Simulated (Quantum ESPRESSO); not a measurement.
# IrAl(110), 4 layers against a metal electrode, stepped through the charge of the slab, part 2 of 4

Aim: how the results for IrAl(110), 4 layers against a metal electrode change with the charge of the slab.

Quantum ESPRESSO 7.5; plane-wave DFT, PBE, GBRV ultrasoft pseudopotentials.

So far. Step 2 (Relaxing cell and ions of the reference):  The last row is no step: it is a fresh SCF in the final cell with a new plane-wave basis, +0 meV from the row before.

The structure was built from a prototype and need not be the compound's stable phase.

## 3. Relaxing the ions of the reference

What the set-up leaves free in this member is relaxed.

System of this step: IrAl(110), 4 layers. The cell holds 8 atoms: 4 Ir and 4 Al. Its edges and angles: a = 3.015 Å, b = 4.266 Å, c = 21.381 Å, α = 90.0°, β = 90.0°, γ = 90.0°. It derives from IrAl. Vacuum lies along c.

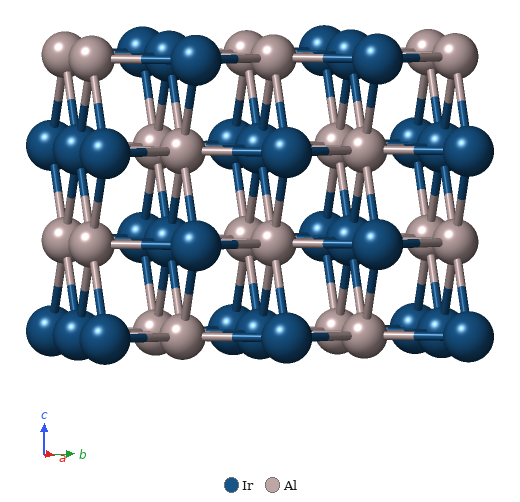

The cell of this step (iridium blue, aluminium light grey). 2×2×1 cells are drawn. Some periodic images of atoms are drawn too.

Input file ref.relax.in:

```
&control
  prefix = 'ref.relax'
  outdir = './out'
  pseudo_dir = './pseudo'
  nstep = 40
  forc_conv_thr = 0.001
  calculation = 'relax'
/
&system
  ibrav = 0
  nat = 8
  ntyp = 2
  ecutwfc = 40
  ecutrho = 200
  occupations = 'smearing'
  smearing = 'mv'
  degauss = 0.02
/
&electrons
  conv_thr = 1e-08
  mixing_beta = 0.4
  electron_maxstep = 120
  mixing_mode = 'local-TF'
/
&ions
/
ATOMIC_SPECIES
  Ir  192.2170  ir_pbe_v1.2.uspp.F.UPF
  Al  26.9815  al_pbe_v1.uspp.F.UPF
CELL_PARAMETERS angstrom
  3.01517771300000 0.00000000000000 0.00000000000000
  0.00000000000000 4.26587211500000 0.00000000000000
  0.00000000000000 0.00000000000000 21.38106198139619
ATOMIC_POSITIONS crystal
  Ir  0.000000000000 0.000000000000 0.350362714021
  Al  0.500000000000 0.500000000000 0.350362714021
  Ir  0.000000000000 0.500000000000 0.450120904674
  Al  0.500000000000 0.000000000000 0.450120904674
  Ir  0.000000000000 0.000000000000 0.549879095326
  Al  0.500000000000 0.500000000000 0.549879095326
  Ir  0.000000000000 0.500000000000 0.649637285979
  Al  0.500000000000 0.000000000000 0.649637285979
K_POINTS automatic
  10 8 1 0 0 0
```

Launch:

```bash
OMP_NUM_THREADS=1 mpirun -n 4 pw.x -nk 4 -in ref.relax.in > ref.relax.out
```

The log of the run:

```text
[banner, memory and clock lines left out]
Program PWSCF v.7.5 starts

          URL

     Message from routine setup:
     using ibrav=0 with symmetry is DISCOURAGED, use correct ibrav instead

     G-vector sticks info

     bravais-lattice index     =            0
     lattice parameter (alat)  =       5.6979  a.u.
     unit-cell volume          =    1855.8660 (a.u.)^3
     number of atoms/cell      =            8
     number of atomic types    =            2
     number of electrons       =        72.00
     number of Kohn-Sham states=           43
     kinetic-energy cutoff     =      40.0000  Ry
     charge density cutoff     =     200.0000  Ry
     scf convergence threshold =      1.0E-08
     mixing beta               =       0.4000
     number of iterations used =            8  local-TF  mixing
     energy convergence thresh.=      1.0E-04
     force convergence thresh. =      1.0E-03
     Exchange-correlation= SLA  PW   PBE  PBE
                           (   1   4   3   4   0   0   0)
     nstep                     =           40

     celldm(1)=   5.697860  celldm(2)=   0.000000  celldm(3)=   0.000000
     celldm(4)=   0.000000  celldm(5)=   0.000000  celldm(6)=   0.000000

     crystal axes: (cart. coord. in units of alat)
               a(1) = (   1.000000   0.000000   0.000000 )
               a(2) = (   0.000000   1.414800   0.000000 )
               a(3) = (   0.000000   0.000000   7.091145 )

     reciprocal axes: (cart. coord. in units 2 pi/alat)
               b(1) = (  1.000000  0.000000  0.000000 )
               b(2) = (  0.000000  0.706814  0.000000 )
               b(3) = (  0.000000  0.000000  0.141021 )

     PseudoPot. # 1 for Ir read from file:
     ./pseudo/ir_pbe_v1.2.uspp.F.UPF
     Pseudo is Ultrasoft + core correction, Zval = 15.0
     Generated by new atomic code, or converted to UPF format
     Using radial grid of  983 points,  7 beta functions with:
                l(1) =   0
                l(2) =   0
                l(3) =   1
                l(4) =   1
                l(5) =   1
                l(6) =   2
                l(7) =   2
     Q(r) pseudized with  8 coefficients,  rinner =    1.400   1.400   1.400
                                                       1.400   1.400

     PseudoPot. # 2 for Al read from file:
     ./pseudo/al_pbe_v1.uspp.F.UPF
     Pseudo is Ultrasoft + core correction, Zval =  3.0
     Generated by new atomic code, or converted to UPF format
     Using radial grid of  893 points,  3 beta functions with:
                l(1) =   0
                l(2) =   1
                l(3) =   2
     Q(r) pseudized with  8 coefficients,  rinner =    0.900   0.900   0.900
                                                       0.900   0.900

     atomic species   valence    mass     pseudopotential
     Ir               15.00   192.21700     Ir( 1.00)
     Al                3.00    26.98150     Al( 1.00)

      8 Sym. Ops., with inversion, found ( 4 have fractional translation)

   Cartesian axes

     site n.     atom                  positions (alat units)
         1        Ir     tau(   1) = (   0.0000000   0.0000000   2.4844728  )
         2        Al     tau(   2) = (   0.5000000   0.7073998   2.4844728  )
         3        Ir     tau(   3) = (   0.0000000   0.7073998   3.1918725  )
         4        Al     tau(   4) = (   0.5000000   0.0000000   3.1918725  )
         5        Ir     tau(   5) = (   0.0000000   0.0000000   3.8992723  )
         6        Al     tau(   6) = (   0.5000000   0.7073998   3.8992723  )
         7        Ir     tau(   7) = (   0.0000000   0.7073998   4.6066721  )
         8        Al     tau(   8) = (   0.5000000   0.0000000   4.6066721  )

     number of k points=    30  Marzari-Vanderbilt smearing, width (Ry)=  0.0200
                       cart. coord. in units 2pi/alat
        k(    1) = (   0.0000000   0.0000000   0.0000000), wk =   0.0250000
        k(    2) = (   0.0000000   0.0883517   0.0000000), wk =   0.0500000
        k(    3) = (   0.0000000   0.1767035   0.0000000), wk =   0.0500000
        k(    4) = (   0.0000000   0.2650552   0.0000000), wk =   0.0500000
        k(    5) = (   0.0000000  -0.3534070   0.0000000), wk =   0.0250000
        k(    6) = (   0.1000000   0.0000000   0.0000000), wk =   0.0500000
        k(    7) = (   0.1000000   0.0883517   0.0000000), wk =   0.1000000
        k(    8) = (   0.1000000   0.1767035   0.0000000), wk =   0.1000000
        k(    9) = (   0.1000000   0.2650552   0.0000000), wk =   0.1000000
        k(   10) = (   0.1000000  -0.3534070   0.0000000), wk =   0.0500000
        k(   11) = (   0.2000000   0.0000000   0.0000000), wk =   0.0500000
        k(   12) = (   0.2000000   0.0883517   0.0000000), wk =   0.1000000
        k(   13) = (   0.2000000   0.1767035   0.0000000), wk =   0.1000000
        k(   14) = (   0.2000000   0.2650552   0.0000000), wk =   0.1000000
        k(   15) = (   0.2000000  -0.3534070   0.0000000), wk =   0.0500000
        k(   16) = (   0.3000000   0.0000000   0.0000000), wk =   0.0500000
        k(   17) = (   0.3000000   0.0883517   0.0000000), wk =   0.1000000
        k(   18) = (   0.3000000   0.1767035   0.0000000), wk =   0.1000000
        k(   19) = (   0.3000000   0.2650552   0.0000000), wk =   0.1000000
        k(   20) = (   0.3000000  -0.3534070   0.0000000), wk =   0.0500000
        k(   21) = (   0.4000000   0.0000000   0.0000000), wk =   0.0500000
        k(   22) = (   0.4000000   0.0883517   0.0000000), wk =   0.1000000
        k(   23) = (   0.4000000   0.1767035   0.0000000), wk =   0.1000000
        k(   24) = (   0.4000000   0.2650552   0.0000000), wk =   0.1000000
        k(   25) = (   0.4000000  -0.3534070   0.0000000), wk =   0.0500000
        k(   26) = (  -0.5000000   0.0000000   0.0000000), wk =   0.0250000
        k(   27) = (  -0.5000000   0.0883517   0.0000000), wk =   0.0500000
        k(   28) = (  -0.5000000   0.1767035   0.0000000), wk =   0.0500000
        k(   29) = (  -0.5000000   0.2650552   0.0000000), wk =   0.0500000
        k(   30) = (  -0.5000000  -0.3534070   0.0000000), wk =   0.0250000

     Dense  grid:    88681 G-vectors     FFT dimensions: (  25,  40, 192)

     Smooth grid:    63437 G-vectors     FFT dimensions: (  24,  36, 180)

     Initial potential from superposition of free atoms

     starting charge      69.9900, renormalised to      72.0000

     negative rho (up, down):  1.471E+00 0.000E+00
     Starting wfcs are   64 randomized atomic wfcs

     per-process dynamical memory:   118.9 Mb

     Self-consistent Calculation

     iteration #  1     ecut=    40.00 Ry     beta= 0.40
[...]
6.9175   7.3568   8.0359

          k = 0.4000 0.2651 0.0000 (  7939 PWs)   bands (ev):

   -44.9338 -44.9262 -44.9226 -44.9185 -44.8304 -44.8233 -44.5809 -44.5809
   -44.4533 -44.4524 -44.3710 -44.3705  -3.3185  -2.9448  -2.3458  -2.1744
    -1.2564  -0.9243  -0.5912  -0.4348   0.1717   0.5395   0.6894   0.7941
     1.1369   1.4356   1.6091   1.7488   2.0694   2.0939   2.2414   2.2587
     2.7238   2.9327   3.1429   3.3795   4.3267   5.0070   5.5753   5.8083
     6.9962   7.0460   7.9359

          k = 0.4000-0.3534 0.0000 (  7928 PWs)   bands (ev):

   -44.9299 -44.9299 -44.9222 -44.9222 -44.8258 -44.8258 -44.5809 -44.5809
   -44.4529 -44.4529 -44.3706 -44.3706  -3.0660  -3.0660  -2.3035  -2.3035
    -0.8740  -0.8740  -0.5004  -0.5004   0.3748   0.3748   1.0009   1.0009
     1.3468   1.3468   1.5802   1.5802   2.0422   2.0422   2.3286   2.3286
     2.4893   2.4893   2.8228   2.8228   4.5282   4.5282   5.8007   5.8007
     7.1124   7.1124   7.6407

          k =-0.5000 0.0000 0.0000 (  7956 PWs)   bands (ev):

   -44.9462 -44.9328 -44.9258 -44.8974 -44.8465 -44.8208 -44.5940 -44.5940
   -44.4516 -44.4510 -44.3709 -44.3703  -3.2393  -2.5239  -2.3119  -1.9187
    -1.8227  -1.6549  -1.4088  -0.7407  -0.7381   0.0544   0.2287   0.7195
     0.9044   0.9976   1.1130   2.2138   2.3496   2.3936   2.4805   3.2239
     3.9406   4.0183   4.1781   4.9966   5.3173   5.6439   5.8839   6.3523
     6.8794   7.4678   7.8483

          k =-0.5000 0.0884 0.0000 (  7948 PWs)   bands (ev):

   -44.9454 -44.9331 -44.9265 -44.9019 -44.8430 -44.8208 -44.5940 -44.5940
   -44.4514 -44.4512 -44.3706 -44.3703  -3.0709  -2.6107  -2.4540  -1.9539
    -1.6923  -1.6611  -1.2863  -0.6888  -0.5879   0.1601   0.1658   0.8860
     0.9516   0.9919   1.3677   2.0613   2.1607   2.4946   2.5017   3.0815
     3.8123   3.8239   4.2654   4.9872   5.2708   5.5541   5.6976   6.2916
     6.9888   7.0735   7.8925

          k =-0.5000 0.1767 0.0000 (  7938 PWs)   bands (ev):

   -44.9430 -44.9335 -44.9285 -44.9115 -44.8358 -44.8210 -44.5940 -44.5940
   -44.4518 -44.4511 -44.3702 -44.3698  -2.7905  -2.7056  -2.5821  -2.0405
    -1.7930  -1.3282  -0.9689  -0.5342  -0.1625   0.2955   0.4967   0.6453
     1.1781   1.2119   1.5570   1.9492   2.2457   2.3925   2.3956   2.6977
     3.5514   3.6714   4.0239   4.9180   5.0824   5.1253   5.1255   5.4550
     7.1466   7.2438   7.2564

          k =-0.5000 0.2651 0.0000 (  7934 PWs)   bands (ev):

   -44.9395 -44.9324 -44.9317 -44.9212 -44.8291 -44.8220 -44.5940 -44.5940
   -44.4520 -44.4511 -44.3698 -44.3693  -2.9382  -2.9016  -2.1152  -1.9846
    -1.8369  -0.8209  -0.6883  -0.2495   0.0926   0.4059   0.6918   0.9714
     1.1973   1.2288   1.4972   1.8339   2.1592   2.3218   2.5065   2.6335
     3.0617   3.3840   3.5428   4.2360   4.3563   4.7804   5.0265   5.1462
     6.8075   7.0835   7.2781

          k =-0.5000-0.3534 0.0000 (  7944 PWs)   bands (ev):

   -44.9356 -44.9356 -44.9285 -44.9285 -44.8246 -44.8246 -44.5940 -44.5940
   -44.4516 -44.4516 -44.3694 -44.3694  -2.9831  -2.9831  -2.1058  -2.1058
    -1.0295  -1.0295  -0.2990  -0.2990   0.1252   0.1252   1.1455   1.1455
     1.3970   1.3970   1.4301   1.4301   2.2193   2.2193   2.5852   2.5852
     2.8205   2.8205   3.6615   3.6615   4.4308   4.4308   5.0649   5.0649
     6.8743   6.9038   6.9038

     the Fermi energy is     3.8373 ev

!    total energy              =    -754.26912145 Ry
     estimated scf accuracy    <          4.0E-11 Ry
     smearing contrib. (-TS)   =       0.00106512 Ry
     internal energy E=F+TS    =    -754.27018657 Ry

     The total energy is F=E-TS. E is the sum of the following terms:
     one-electron contribution =   -3758.80284883 Ry
     hartree contribution      =    1896.54968610 Ry
     xc contribution           =    -219.06187518 Ry
     ewald contribution        =    1327.04485135 Ry

     convergence has been achieved in  12 iterations

     negative rho (up, down):  1.265E+00 0.000E+00

     Forces acting on atoms (cartesian axes, Ry/au):

     atom    1 type  1   force =     0.00000000    0.00000000    0.00105983
     atom    2 type  2   force =     0.00000000    0.00000000   -0.00209340
     atom    3 type  1   force =     0.00000000    0.00000000   -0.00313026
     atom    4 type  2   force =     0.00000000    0.00000000    0.00189818
     atom    5 type  1   force =     0.00000000    0.00000000    0.00313026
     atom    6 type  2   force =     0.00000000    0.00000000   -0.00189818
     atom    7 type  1   force =     0.00000000    0.00000000   -0.00105983
     atom    8 type  2   force =     0.00000000    0.00000000    0.00209340

     Total force =     0.006149     Total SCF correction =     0.000022
     Energy error            =      1.5E-04 Ry
     Gradient error          =      3.1E-03 Ry/Bohr

     number of scf cycles    =   7
     number of bfgs steps    =   6

     energy             old  =    -754.2689672616 Ry
     energy             new  =    -754.2691214462 Ry

     CASE: energy            _new < energy            _old

     new trust radius        =       0.0183044458 bohr
     new conv_thr            =       0.0000000002 Ry

ATOMIC_POSITIONS (crystal)
Ir               0.0000000000        0.0000000000        0.3547249725
Al               0.5000000000        0.5000000000        0.3460826938
Ir               0.0000000000        0.5000000000        0.4524127769
Al               0.5000000000        0.0000000000        0.4492391110
Ir               0.0000000000        0.0000000000        0.5475872231
Al               0.5000000000        0.5000000000        0.5507608890
Ir               0.0000000000        0.5000000000        0.6452750275
Al               0.5000000000        0.0000000000        0.6539173062

     XML data file
     NEW-OLD atomic charge density approx. for the potential

     negative rho (up, down):  1.267E+00 0.000E+00

     per-process dynamical memory:   132.9 Mb

     Self-consistent Calculation

     iteration #  1     ecut=    40.00 Ry     beta= 0.40
     Davidson diagonalization with overlap
     ethr =  1.00E-06,  avg # of iterations =  5.0

     negative rho (up, down):  1.267E+00 0.000E+00

     total energy              =    -754.26924136 Ry
     estimated scf accuracy    <       0.00015039 Ry

     iteration #  2     ecut=    40.00 Ry     beta= 0.40
     Davidson diagonalization with overlap
     ethr =  2.09E-07,  avg # of iterations =  1.7

     negative rho (up, down):  1.267E+00 0.000E+00

     total energy              =    -754.26922512 Ry
     estimated scf accuracy    <       0.00006969 Ry

     iteration #  3     ecut=    40.00 Ry     beta= 0.40
     Davidson diagonalization with overlap
     ethr =  9.68E-08,  avg # of iterations =  2.0

     negative rho (up, down):  1.267E+00 0.000E+00

     total energy              =    -754.26923574 Ry
     estimated scf accuracy    <       0.00000397 Ry

     iteration #  4     ecut=    40.00 Ry     beta= 0.40
     Davidson diagonalization with overlap
     ethr =  5.51E-09,  avg # of iterations =  2.7

     negative rho (up, down):  1.267E+00 0.000E+00

     total energy              =    -754.26923601 Ry
     estimated scf accuracy    <       0.00000241 Ry

     iteration #  5     ecut=    40.00 Ry     beta= 0.40
     Davidson diagonalization with overlap
     ethr =  3.35E-09,  avg # of iterations =  1.2

     negative rho (up, down):  1.267E+00 0.000E+00

     total energy              =    -754.26923584 Ry
     estimated scf accuracy    <       0.00000127 Ry

     iteration #  6     ecut=    40.00 Ry     beta= 0.40
     Davidson diagonalization with overlap
     ethr =  1.77E-09,  avg # of iterations =  2.0

     negative rho (up, down):  1.267E+00 0.000E+00

     total energy              =    -754.26923594 Ry
     estimated scf accuracy    <       0.00000018 Ry

     iteration #  7     ecut=    40.00 Ry     beta= 0.40
     Davidson diagonalization with overlap
     ethr =  2.51E-10,  avg # of iterations =  3.7

     negative rho (up, down):  1.267E+00 0.000E+00

     total energy              =    -754.26923590 Ry
     estimated scf accurac
```

Run time: 9 min. Hardware: 4 MPI ranks of Intel Xeon Platinum 8488C (Sapphire Rapids), shared host; peak memory 0.94 GiB; 36 min of CPU time.

The steps of the relaxation:

| step | energy less that of the first step (eV) | largest force (eV/Å) |
| --- | --- | --- |
| 1 | 0.0000 | 1.1252 |
| 2 | -0.1032 | 0.8487 |
| 3 | -0.1796 | 0.5145 |
| 4 | -0.2230 | 0.2204 |
| 5 | -0.2253 | 0.1655 |
| 6 | -0.2273 | 0.1151 |
| 7 | -0.2294 | 0.0805 |
| 8 | -0.2309 | 0.0969 |
| 9 | -0.2314 | 0.0715 |
| 10 | -0.2317 | 0.0274 |
| 11 | -0.2318 | 0.0064 |

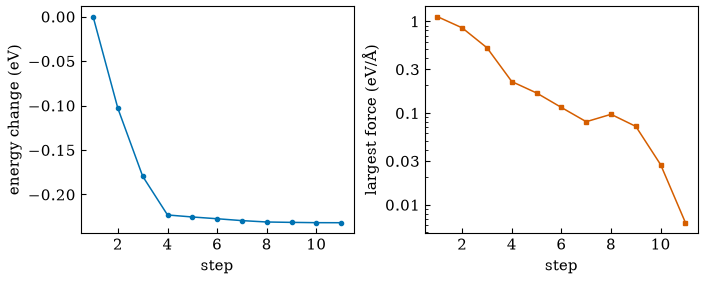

Energy and largest force along the relaxation.

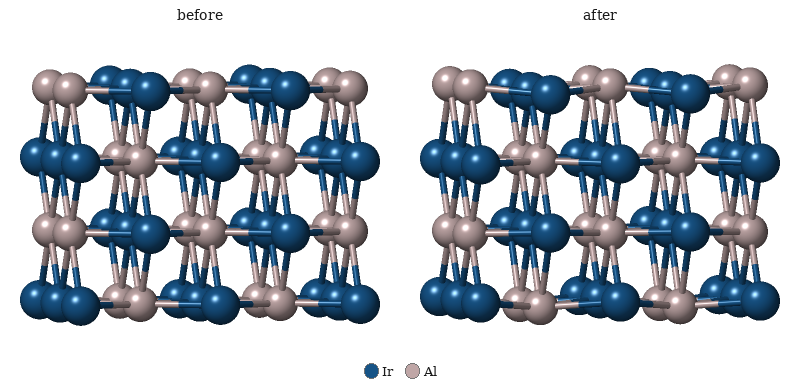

The structure before and after the relaxation, drawn at the same scale.

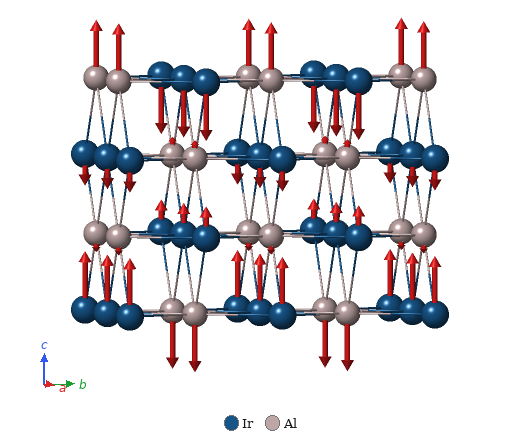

Displacements in the relaxation, exaggerated; the longest in the cell stands for 0.10 Å. 2×2×1 cells are drawn. Some periodic images of atoms are drawn too.

The atoms that moved most (Å):

| atom | dx | dy | dz | length |
| --- | --- | --- | --- | --- |
| Al8 | 0.000 | 0.000 | 0.097 | 0.097 |
| Al2 | 0.000 | 0.000 | -0.097 | 0.097 |
| Ir1 | 0.000 | 0.000 | 0.096 | 0.096 |
| Ir7 | 0.000 | 0.000 | -0.096 | 0.096 |
| Ir5 | 0.000 | 0.000 | -0.041 | 0.041 |
| Ir3 | 0.000 | 0.000 | 0.041 | 0.041 |
| Al4 | 0.000 | 0.000 | -0.016 | 0.016 |
| Al6 | 0.000 | 0.000 | 0.016 | 0.016 |

The relaxation lowers the energy by 29 meV an atom.

This step gave:

* free energy: -10262.3566 eV
* Fermi energy: 3.846 eV

[end of part 2 of 4]

[Logs are printed without paths, hosts, clocks, repeated set-up lines and the standing remarks that a program may print on its own settings, such as how far it seeks lower states.]

[Hosts, paths, dates, database ids (printed as entryN), source tags and the programs' standing remarks are cut or masked in the printed files.]

[Maps of the electrostatic potential energy from the unnamed code leave out the sawtooth potential of an applied field or a dipole correction, so their vacuum need not be flat; planar profiles and work functions include it.]
